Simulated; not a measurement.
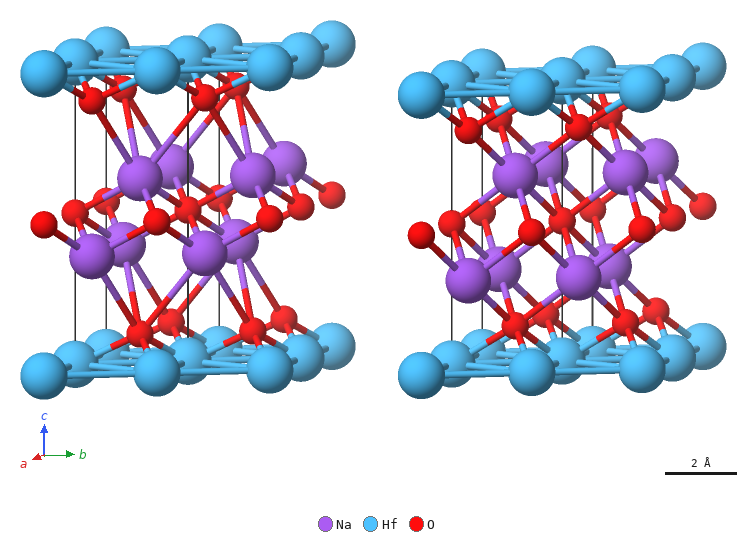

Two geometries of a crystal of Na2HfO3 (built on the K2NaCl3-164 type type), drawn at one scale. One is the start of a relaxation, the other its converged end. Style: ball-and-stick. Shown: the cell of the calculation, repeated 2 × 2 × 1 with one cell outlined, slightly off an axis.

Computed with an electronic-structure code, DFT, PBEsol, plane waves, PAW. Settings: plane-wave cutoff 420 eV; k-point mesh 9 × 9 × 4; occupations fermi dirac; smearing width 0.03 eV; no spin polarisation; cell and atoms relaxed; force threshold 0.01 eV/Å; at most 120 steps.

Which one is relaxed?

The left one is the relaxed one. Over 12 accepted moves (17 points after the start) the energy falls by 193 meV per atom. Largest force component: 2.1 eV/Å at the start, 0.00061 eV/Å at the end. Pressure: −4.14 GPa at the start and 0.00 GPa at the end. The line search rejected the trial step at point 5 of the run, counted from 0. At 4 points the geometry stayed and the basis and grid were re-selected for the new cell (energy shift of 6.0 meV per atom at most each time). The largest moves relative to the cell, 0.50 Å, are those of Na atoms. By element the largest moves are Na 0.50 Å, O 0.32 Å. Hf stays in place. The drawn cell changes as follows: a = b 3.253 → 3.328 Å (+2.3 %), c 8.045 → 8.677 Å (+7.9 %); the volume changes by +12.9 %. Near-neighbour distances that change, for instance: Na–O 2.362 → 3.049 Å, Hf–Na 3.193 → 3.810 Å, Na–Na 3.438 → 2.845 Å, Na–O 2.367 → 2.189 Å. Among the angles between lasting bonds that change: Na–O–Na 93.2° → 81.0°, Na–O–Na 86.8° → 99.0°, O–Na–O 86.8° → 99.0°. The space group stays P-3m1 (No. 164). Cost: 44 s on 2 threads of Intel(R) Xeon(R) 6975P-C (Granite Rapids), on a shared host, peak memory 0.51 GiB.
